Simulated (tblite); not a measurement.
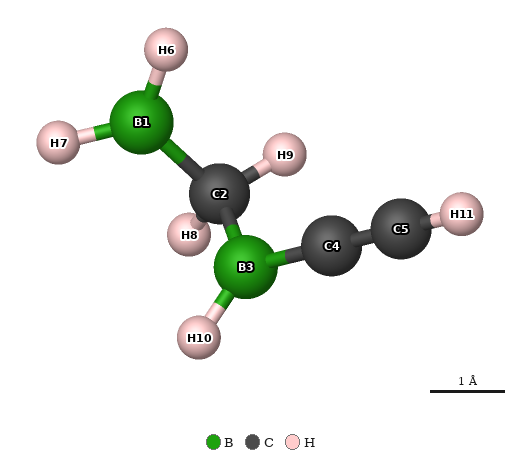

*The starting structure (ball-and-stick view, seen at a tilt; atoms are numbered from 1 in the order of the input).*

Bond lengths as drawn: B–C 1.50 to 1.58 Å, B–H 1.17 Å, C–C 1.21 Å and C–H 1.05 to 1.09 Å.

# Molecular dynamics, with input and output: C$_{3}$H$_{6}$B$_{2}$ (part 1 of 2)

- system: C$_{3}$H$_{6}$B$_{2}$
- method: GFN2-xTB Langevin dynamics, gas phase (tblite 0.8.0)

It belongs to a series of runs on one base structure; here: H on B replaced by ethynyl.

### Input
```
{"job": {"kind": "md", "xc": "GFN2-xTB", "basis": "xTB", "temperature": 300, "steps": 2000, "every": 50}, "charge": 0, "multiplicity": 1}
B     -1.562017     0.075615     0.993810
C     -0.933872     0.484888    -0.380511
B      0.203690    -0.577102    -0.654010
C      1.614532    -0.276936    -0.232826
C      2.747817    -0.026808     0.096027
H     -1.143729     0.524541     1.990488
H     -2.433794    -0.704408     1.033752
H     -1.676149     0.429291    -1.175758
H     -0.510456     1.487350    -0.340139
H     -0.037276    -1.601220    -1.172169
H      3.736678     0.187459     0.385232
```

The first line tells a small driver script what to run in tblite; the rest is the geometry in Å.

Run on 1 CPU thread, shared host.

Command:
```bash
OMP_NUM_THREADS=1 python <driver script> task.json out
```

### Output
```
t/fs     T/K      E/eV
    0.0   263.2   -322.47225
   25.0   250.5   -322.31248
   50.0   228.2   -322.21039
   75.0   181.5   -322.13569
  100.0   293.1   -322.12851
  125.0   353.2   -322.16552
  150.0   340.3   -322.20096
  175.0   202.7   -322.10830
  200.0   371.5   -322.20914
  225.0   298.2   -322.09466
  250.0   311.4   -321.91759
  275.0   454.5   -322.12052
  300.0   450.1   -322.02727
  325.0   364.7   -321.87562
  350.0   404.2   -322.01647
  375.0   487.1   -322.09433
  400.0   320.7   -322.16878
  425.0   291.8   -322.02752
  450.0   295.4   -322.07222
  475.0   354.3   -322.11568
  500.0   280.0   -322.01423
  525.0   419.0   -322.19321
  550.0   326.2   -322.11011
  575.0   279.0   -322.03575
  600.0   317.2   -322.17242
  625.0   168.5   -321.97361
  650.0   340.6   -322.00049
  675.0   289.2   -321.93496
  700.0   228.4   -321.93302
  725.0   284.3   -322.05004
  750.0   277.9   -322.03904
  775.0   258.4   -322.14943
  800.0   270.7   -322.17774
  825.0   218.5   -322.09837
  850.0   326.8   -322.19057
  875.0   272.5   -322.08908
  900.0   322.4   -322.12698
  925.0   221.3   -322.02899
  950.0   267.5   -322.03714
  975.0   278.0   -322.08997
 1000.0   347.3   -321.99692
```

### Trajectory as extended XYZ (Å, eV, eV/Å), 41 frames, from step=0 to step=40
```
11
Properties=species:S:1:pos:R:3:forces:R:3 step=0 time_fs=0.0 energy=-322.47225 temperature=263.2
B    -1.5620    0.0756    0.9938   -0.0003   0.0012   0.0004
C    -0.9339    0.4849   -0.3805    0.0007  -0.0002   0.0039
B     0.2037   -0.5771   -0.6540    0.0002  -0.0025  -0.0014
C     1.6145   -0.2769   -0.2328    0.0035  -0.0038   0.0002
C     2.7478   -0.0268    0.0960    0.0008   0.0018  -0.0009
H    -1.1437    0.5245    1.9905   -0.0006  -0.0017  -0.0041
H    -2.4338   -0.7044    1.0338   -0.0003   0.0010   0.0047
H    -1.6761    0.4293   -1.1758    0.0068  -0.0010  -0.0040
H    -0.5105    1.4874   -0.3401   -0.0065   0.0006   0.0009
H    -0.0373   -1.6012   -1.1722   -0.0020   0.0050   0.0001
H     3.7367    0.1875    0.3852   -0.0023  -0.0006   0.0000
11
Properties=species:S:1:pos:R:3:forces:R:3 step=1 time_fs=25.0 energy=-322.31248 temperature=250.5
B    -1.6116    0.0003    0.9547    0.5848   0.5172   0.5696
C    -1.0076    0.4333   -0.4358   -0.4342  -0.1891   0.4845
B     0.2006   -0.5654   -0.5890    0.6867   0.6447   0.2003
C     1.6167   -0.2095   -0.1094   -1.4220  -0.2648  -0.5563
C     2.7873   -0.0425    0.0934    0.8518   0.4794   0.5968
H    -1.1197    0.3258    1.9805    0.1030  -0.0104  -0.2999
H    -2.5867   -0.5786    1.0457   -0.7462  -0.5561  -0.1157
H    -1.8139    0.3506   -1.1721    0.4723  -0.0737  -0.1384
H    -0.7365    1.4782   -0.3033    0.3228  -0.0059  -0.2717
H     0.0766   -1.6265   -1.0371   -0.1930  -0.2983  -0.1973
H     3.7456    0.2572    0.4422   -0.2260  -0.2431  -0.2719
11
Properties=species:S:1:pos:R:3:forces:R:3 step=2 time_fs=50.0 energy=-322.21039 temperature=228.2
B    -1.6473   -0.0684    0.9535   -0.1968  -0.3580   1.5338
C    -1.0605    0.3318   -0.3740   -0.5892   0.6510  -1.8114
B     0.1729   -0.5845   -0.5280    1.2822   0.1716   0.4320
C     1.5567   -0.2098   -0.0407   -0.0920   0.0311  -0.2889
C     2.7220    0.0551    0.1311   -0.4310  -0.1146  -0.1045
H    -1.2585    0.2565    1.9940    0.4239   0.6842   0.2168
H    -2.4237   -0.8883    1.0943   -0.8490  -0.7801  -0.3613
H    -1.7045    0.0406   -1.2144   -0.2278   0.1656   0.1724
H    -0.9021    1.4069   -0.4700    0.4743  -0.0993   0.2309
H     0.0887   -1.6145   -1.0413   -0.1360  -0.4685  -0.2033
H     3.7335    0.2719    0.2613    0.3415   0.1170   0.1837
11
Properties=species:S:1:pos:R:3:forces:R:3 step=3 time_fs=75.0 energy=-322.13569 temperature=181.5
B    -1.6518   -0.2120    1.0509    0.5536   1.5557  -0.2881
C    -1.1363    0.2365   -0.3473    0.9889   0.3733   0.0369
B     0.1245   -0.6911   -0.5610    0.4793  -0.1767   0.7511
C     1.4655   -0.2154   -0.0407    0.9039   0.1255  -0.4245
C     2.6304    0.1008    0.1118   -0.0612  -0.0228   0.2608
H    -1.4432    0.3866    2.0116    0.5951   0.7047   0.3275
H    -2.2978   -1.0585    1.3152   -1.3966  -2.1244  -0.1887
H    -1.7698    0.1665   -1.2044   -0.7465  -0.4294  -0.2424
H    -0.7516    1.2575   -0.3383   -0.1803   0.1498   0.2080
H     0.0912   -1.8052   -0.9212   -0.1734   0.0462  -0.2408
H     3.6488    0.3807    0.3446   -0.9629  -0.2018  -0.1998
11
Properties=species:S:1:pos:R:3:forces:R:3 step=4 time_fs=100.0 energy=-322.12851 temperature=293.1
B    -1.6682   -0.3276    1.1262    0.6935   1.5799  -0.6184
C    -1.1201    0.1686   -0.2800   -1.2292  -0.4808  -0.3235
B     0.0919   -0.7663   -0.4877    1.1727  -0.3190  -0.5072
C     1.5115   -0.2378   -0.2238   -2.6678  -1.1736  -0.4790
C     2.5852    0.0879    0.1656    0.8732   0.3742   0.1447
H    -1.4741    0.1450    2.1563    0.5076   0.5731   0.3382
H    -2.3824   -1.1786    1.1848   -1.0251  -1.5102  -0.2656
H    -1.8872   -0.1346   -1.0389    0.4997   0.3621   0.5016
H    -0.8083    1.1821   -0.4966   -0.2538   0.3119   0.6556
H    -0.1257   -1.8170   -0.9759    0.3928  -0.0482   0.2209
H     3.5166    0.4576    0.3848    1.0363   0.3305   0.3326
11
Properties=species:S:1:pos:R:3:forces:R:3 step=5 time_fs=125.0 energy=-322.16552 temperature=353.2
B    -1.7176   -0.3897    1.1825    1.0758   0.3223  -0.5464
C    -1.1595    0.0596   -0.2081   -0.5857  -0.4342  -1.3104
B     0.1114   -0.8205   -0.6145   -0.4030  -0.6327   0.5126
C     1.5011   -0.3241   -0.3385    1.7773   1.0353   0.9738
C     2.5499    0.1339    0.1141   -0.8834  -0.8246  -0.6826
H    -1.1339    0.1174    2.0289    0.0092   0.2275   0.8927
H    -2.4153   -1.2710    1.3821   -0.5895  -0.3790  -0.0869
H    -1.9651   -0.0360   -1.0108    1.0533   0.1216   0.8120
H    -0.7510    1.0601   -0.1791   -0.4534   0.4568   0.0181
H    -0.0256   -1.9694   -0.8580    0.0292   0.2292  -0.2583
H     3.5523    0.3796    0.4440   -1.0297  -0.1223  -0.3247
11
Properties=species:S:1:pos:R:3:forces:R:3 step=6 time_fs=150.0 energy=-322.20096 temperature=340.3
B    -1.5998   -0.4974    1.2271   -0.5886  -0.4521  -0.6319
C    -1.1918   -0.0650   -0.1908    0.6017   0.3128  -0.5386
B     0.1029   -0.9320   -0.6116   -1.2226   0.3289  -0.7353
C     1.4198   -0.3418   -0.2399   -0.2413  -0.6605  -0.1511
C     2.5474    0.0038   -0.0180    0.5267   0.4871   0.1421
H    -1.3342    0.0714    2.1643    0.3661   0.4139   0.9592
H    -2.3514   -1.3710    1.1726   -0.2613  -0.5555   0.6416
H    -2.0634   -0.3118   -0.8224    0.6520   0.4596  -0.1085
H    -0.9125    1.0121   -0.1938   -0.2895  -0.6745  -0.3068
H    -0.0370   -1.8428   -1.3878    0.2767   0.3847   0.6714
H     3.4635    0.4696    0.1926    0.1800  -0.0444   0.0579
11
Properties=species:S:1:pos:R:3:forces:R:3 step=7 time_fs=175.0 energy=-322.10830 temperature=202.7
B    -1.5479   -0.6410    1.3010    0.3236  -0.1714  -1.3873
C    -1.2337   -0.0850   -0.1851    1.0311  -0.2020   1.4877
B     0.1039   -0.9193   -0.6594   -2.9326  -0.1266  -0.4858
C     1.4177   -0.5000   -0.2036    0.0326  -0.0963  -0.1670
C     2.5023   -0.0128   -0.0835    1.9389   0.1603   0.4476
H    -1.1396    0.0288    2.1384    0.0314   0.0991   0.6611
H    -2.0222   -1.6929    1.4783   -0.1341   0.0645   0.0577
H    -2.0354   -0.2753   -0.8736   -0.2411   0.1575  -0.2239
H    -1.0653    0.9985    0.0387   -0.0087  -0.8075  -0.9692
H    -0.0841   -1.8548   -1.4120    0.3185   0.6434   0.6131
H     3.5341    0.1680    0.0917   -0.3596   0.2790  -0.0339
11
Properties=species:S:1:pos:R:3:forces:R:3 step=8 time_fs=200.0 energy=-322.20914 temperature=371.5
B    -1.6008   -0.7808    1.2431    0.1045   0.1088  -1.3247
C    -1.2049   -0.0646   -0.1662   -0.7227  -0.7132   1.0538
B     0.0034   -0.9032   -0.6528    0.3937  -1.4055  -0.5083
C     1.4408   -0.5351   -0.2971    0.7266   0.4314   0.1870
C     2.5703   -0.1558   -0.0256   -1.4395  -0.0195  -0.6777
H    -1.3939   -0.2636    2.2673   -0.0313  -0.1172  -0.0167
H    -2.0890   -1.8425    1.0878    0.0193   0.1982   0.4622
H    -2.0857   -0.2179   -0.8275    0.6565   0.4328   0.3396
H    -0.9392    0.9578    0.0225   -0.2138   0.5333  -0.2137
H    -0.2688   -1.9366   -1.2755    0.5523   0.9410   0.4937
H     3.4892    0.3603    0.0629   -0.0457  -0.3900   0.2047
11
Properties=species:S:1:pos:R:3:forces:R:3 step=9 time_fs=225.0 energy=-322.09466 temperature=298.2
B    -1.6655   -0.9367    1.1171   -0.0332   0.5746  -0.5235
C    -1.1307   -0.0903   -0.1149   -0.5473  -0.9738  -0.1198
B     0.0232   -0.9021   -0.7149    2.7999  -0.5746  -0.7427
C     1.4960   -0.4504   -0.3722   -3.2763  -0.8563  -0.7925
C     2.5863   -0.2047    0.0307    0.7819  -0.0668   0.4508
H    -1.6349   -0.4138    2.1642   -0.0269  -0.3684   0.1005
H    -2.1421   -1.9971    0.8778    0.1672   0.3940   0.3154
H    -1.9338   -0.1226   -0.8546   -0.0659   0.2588   0.0592
H    -0.7390    0.8923    0.0375   -0.4340   0.6819   0.4998
H     0.0286   -1.8653   -1.4453   -0.4377   0.5532   0.5054
H     3.5154   -0.1971    0.4680    1.0723   0.3774   0.2475
11
Properties=species:S:1:pos:R:3:forces:R:3 step=10 time_fs=250.0 energy=-321.91759 temperature=311.4
B    -1.6890   -1.0636    0.9883    0.7768   1.0616   1.0026
C    -1.1055   -0.0824   -0.0747    0.1599  -0.1282  -1.0414
B     0.0708   -0.8051   -0.8106    1.5318  -1.6364  -0.2451
C     1.4834   -0.5065   -0.3655    2.1014   0.2842   1.0880
C     2.6079   -0.3589    0.1175   -0.7688   0.9233  -1.1755
H    -1.2936   -0.7428    2.0999   -0.5698  -0.6306  -0.6469
H    -2.3548   -2.0138    0.8060    0.1519   0.2939  -0.1306
H    -1.6964   -0.0062   -0.9883   -0.7350   0.4877   0.2782
H    -0.6876    0.8990    0.2257   -0.7409  -0.5840   0.2342
H     0.0447   -1.7118   -1.6432   -0.4897   0.8844   0.6428
H     3.6112    0.0605    0.3100   -1.4174  -0.9559  -0.0063
11
Properties=species:S:1:pos:R:3:forces:R:3 step=11 time_fs=275.0 energy=-322.12052 temperature=454.5
B    -1.6367   -1.1806    0.9036    0.3517  -0.3595   1.2701
C    -1.1505   -0.0645   -0.0604    0.9152   0.1611  -0.0499
B     0.0899   -0.7758   -0.7989    0.2728   0.1481  -0.7032
C     1.5393   -0.6104   -0.3238    0.5162   0.5438   0.3986
C     2.6614   -0.3354    0.0824   -2.8596  -0.9529  -0.8466
H    -1.0698   -1.5130    1.9545   -0.5311   0.4744  -1.1223
H    -2.6122   -1.7428    0.5835    0.0469  -0.2088   0.1463
H    -1.9685    0.0836   -0.7829    0.5826   0.6090   0.2860
H    -0.7327    0.8680    0.4262   -0.8024  -0.9605  -0.5320
H    -0.1183   -1.3709   -1.8361    0.1968   0.2622   0.7697
H     3.5651   -0.4000    0.5529    1.3108   0.2830   0.3833
11
Properties=species:S:1:pos:R:3:forces:R:3 step=12 time_fs=300.0 energy=-322.02727 temperature=450.1
B    -1.5115   -1.3083    0.9417    0.3468  -1.2404   0.4314
C    -1.1474   -0.1651   -0.0751    1.4603  -0.9679   1.4655
B     0.1542   -0.6612   -0.8398   -1.2255   0.2893  -0.1722
C     1.5312   -0.5611   -0.2243   -2.9726  -0.3806  -1.2131
C     2.6709   -0.5529    0.0866    3.4258   0.6958   0.5277
H    -0.6499   -1.9131    1.5932   -0.7302   0.7699  -0.7025
H    -2.6144   -1.6925    1.1117    0.1185   0.2607  -0.0480
H    -1.9833    0.2392   -0.5918   -0.3068   0.3111  -0.4458
H    -0.8453    0.4347    0.8116   -0.1029   0.5190  -0.5723
H    -0.0795   -1.0998   -1.9328    0.5612   0.1546   0.4720
H     3.7047   -0.3144    0.2323   -0.5744  -0.4115   0.2574
11
Properties=species:S:1:pos:R:3:forces:R:3 step=13 time_fs=325.0 energy=-321.87562 temperature=364.7
B    -1.4369   -1.4852    1.0565    1.5192  -0.9096  -0.3214
C    -1.0917   -0.2845   -0.0004    0.5018  -1.8966   0.7723
B     0.2275   -0.4978   -0.9113   -3.4292   0.2786   0.0417
C     1.4731   -0.5153   -0.2058    4.1050  -0.3141   0.9158
C     2.6565   -0.6597    0.0910   -2.3236   0.0598  -0.2552
H    -0.6826   -2.4833    1.1913   -0.7788   1.2415  -0.2548
H    -2.3939   -1.5401    1.7279   -0.0611   0.3593  -0.1883
H    -2.0664   -0.1702   -0.4411   -0.1092   0.5692  -0.6921
H    -0.8639    0.5553    0.6260   -0.2050   0.6328   0.3570
H     0.1253   -0.6437   -2.0466    0.1038  -0.1021  -0.5932
H     3.5358   -0.9017    0.5841    0.6771   0.0812   0.2182
11
Properties=species:S:1:pos:R:3:forces:R:3 step=14 time_fs=350.0 energy=-322.01647 temperature=404.2
B    -1.3846   -1.6252    0.9618    0.2999  -0.9256   1.4189
C    -1.0700   -0.4224    0.0662    1.1974  -0.3754   0.1722
B     0.2197   -0.3824   -0.8383   -1.1852   0.0371  -0.7749
C     1.6046   -0.5134   -0.3330   -2.0897   0.3700  -0.6835
C     2.6033   -0.7409    0.2571    3.6947  -0.4417   1.6498
H    -1.1895   -2.7757    0.6600   -0.2466   0.7842   0.0794
H    -1.7852   -1.3273    2.0502   -0.0315  -0.5659  -0.3823
H    -1.9754   -0.5332   -0.4878   -0.7401   0.4960  -0.9320
H    -1.0883    0.4762    0.6505   -0.1660   0.6032   0.2093
H    -0.0023   -0.2447   -1.9759    0.3191  -0.0042  -0.3747
H     3.6047   -0.8534    0.6646   -1.0521   0.0223  -0.3823
11
Properties=species:S:1:pos:R:3:forces:R:3 step=15 time_fs=375.0 energy=-322.09433 temperature=487.1
B    -1.3427   -1.7602    0.9843   -0.2513   0.4080  -1.2339
C    -1.0673   -0.4317    0.1755    0.3714  -0.6084  -1.1521
B     0.2382   -0.2880   -0.8569   -0.4844  -0.9519   2.1616
C     1.6264   -0.6247   -0.2923   -1.3308   0.3446  -0.3645
C     2.6250   -0.8535    0.3387   -0.9961   0.2419  -0.6619
H    -1.9686   -2.5690    0.3656    0.3839   0.0877   0.5516
H    -1.0769   -1.8237    2.0979    0.1338  -0.3019   0.4862
H    -2.0202   -0.2571   -0.3764    0.7988   0.2453   0.1441
H    -0.8511    0.3970    0.8225   -0.0912   0.4707   0.4707
H     0.0094    0.1162   -1.8842    0.1121   0.3693  -1.0986
H     3.5121   -1.0246    0.8035    1.3539  -0.3055   0.6967
11
Properties=species:S:1:pos:R:3:forces:R:3 step=16 time_fs=400.0 energy=-322.16878 temperature=320.7
B    -1.1989   -1.7604    0.9023   -0.4767   0.7407  -1.1780
C    -0.9977   -0.3840    0.1686   -0.3758   0.4099  -0.7458
B     0.2734   -0.3730   -0.7621   -0.4627  -0.0362   0.1846
C     1.5650   -0.7223   -0.1550    2.3976  -0.4331   1.0494
C     2.6544   -0.9629    0.3401   -0.0820  -0.4219  -0.0016
H    -2.2076   -2.3319    0.8465   -0.1219  -0.1488   0.1869
H    -0.2129   -2.1594    1.2966    0.5232  -0.6654   0.7341
H    -1.8259    0.1028   -0.3954    0.1473  -0.5070   0.8143
H    -0.6970    0.2328    1.0141   -0.0893   0.3314   0.0858
H     0.2896   -0.1206   -1.8845   -0.3044   0.1466  -0.5695
H     3.5927   -1.3085    0.7857   -1.1553   0.5839  -0.5602
11
Properties=species:S:1:pos:R:3:forces:R:3 step=17 time_fs=425.0 energy=-322.02752 temperature=291.8
B    -1.0981   -1.7936    0.7942   -0.3857   1.7854   0.0588
C    -0.9593   -0.3204    0.1601    0.2460  -0.4809   0.0079
B     0.2804   -0.4101   -0.7408    1.8378  -0.6014   1.0546
C     1.6296   -0.8185   -0.0801    0.1176   0.2626   0.1537
C     2.6833   -1.1232    0.4443   -2.3696   0.7489  -1.1912
H    -2.0036   -1.8853    1.4717   -0.9321  -0.5200   0.4662
H    -0.2519   -2.5383    0.8142    0.6955  -0.8071  -0.1677
H    -1.8615    0.0170   -0.3478   -0.0892   0.0578   0.2790
H    -0.7568    0.3342    1.0150   -0.2984  -0.1597   0.0181
H     0.3067   -0.3752   -1.8660   -0.1946   0.1491  -1.3418
H     3.5684   -1.3594    0.8810    1.3727  -0.4347   0.6623
11
Properties=species:S:1:pos:R:3:forces:R:3 step=18 time_fs=450.0 energy=-322.07222 temperature=295.4
B    -1.1413   -1.7882    0.7968   -0.4542   0.5503   0.2009
C    -0.7898   -0.3591    0.2366    0.0310  -0.4069  -0.0344
B     0.3549   -0.5220   -0.7798    2.2254  -0.2860   0.9231
C     1.7196   -0.8587   -0.0789   -2.5842   0.8673  -1.7686
C     2.6452   -1.2694    0.5401    2.6070  -1.3079   1.8202
H    -1.9709   -1.9763    1.5860   -0.1648   0.2296   0.3072
H    -0.6634   -2.7057    0.3385    0.5102  -0.9323  -0.4352
H    -1.6605   -0.0247   -0.2713   -1.1218   0.4105  -0.3097
H    -0.6156    0.3510    1.0262    0.1120   0.1755   0.4188
H     0.2670   -0.5218   -1.9335   -0.0810   0.0024  -0.2681
H     3.4788   -1.6888    1.1238   -1.0797   0.6975  -0.8541
11
Properties=species:S:1:pos:R:3:forces:R:3 step=19 time_fs=475.0 energy=-322.11568 temperature=354.3
B    -1.1874   -1.7769    0.8163    0.1629   0.3026  -0.5163
C    -0.6700   -0.3998    0.2093   -1.1221   0.0162   0.0334
B     0.4985   -0.5798   -0.7953    0.6401  -0.2266  -0.0190
C     1.7980   -0.9088   -0.1585    1.8119  -0.9047   1.8050
C     2.6581   -1.3657    0.5856   -1.6747   0.9439  -1.5186
H    -1.6685   -1.9168    1.8475   -0.2193   0.4467   0.7060
H    -1.1115   -2.7709    0.2506    0.1524  -0.4938  -0.6831
H    -1.4950    0.0620   -0.3623   -0.0539  -0.2070   0.4098
H    -0.4913    0.2416    1.0741    0.2489   0.1645  -0.2434
H     0.5168   -0.6587   -1.9534   -0.5678   0.1826  -0.3126
H     3.4156   -1.7665    1.1642    0.6216  -0.2243   0.3387
11
Properties=species:S:1:pos:R:3:forces:R:3 step=20 time_fs=500.0 energy=-322.01423 temperature=280.0
B    -1.2242   -1.7057    0.8353    0.1132  -0.7103  -0.2325
C    -0.5349   -0.4514    0.2078   -2.6666   1.1194   1.7133
B     0.5774   -0.6599   -0.7935    1.3219   0.1811  -0.0297
C     1.9129   -1.0520   -0.1519   -2.2680   0.6308  -1.5443
C     2.7841   -1.4084    0.5691    2.7710  -0.6312   1.7890
H    -1.3701   -1.9200    1.9664    0.0289   0.3034   0.3171
H    -1.5915   -2.5410    0.1325   -0.2718  -0.4027  -0.4515
H    -1.5005    0.0152   -0.2451    1.4261  -0.3747   0.4356
H    -0.3080    0.1306    1.1385    0.3183   0.0318  -1.0930
H     0.4344   -0.3827   -1.9116    0.1572  -0.2170  -0.3286
H     3.6820   -1.6167    1.1427   -0.9302   0.0695  -0.5755
```

Cost: the tblite run behind this (11 atoms in its input) took 19 s of wall time on one thread of Intel Xeon at 2.5 GHz, with a peak memory of 0.18 GiB. The machine was shared with other jobs, which can slow a run.
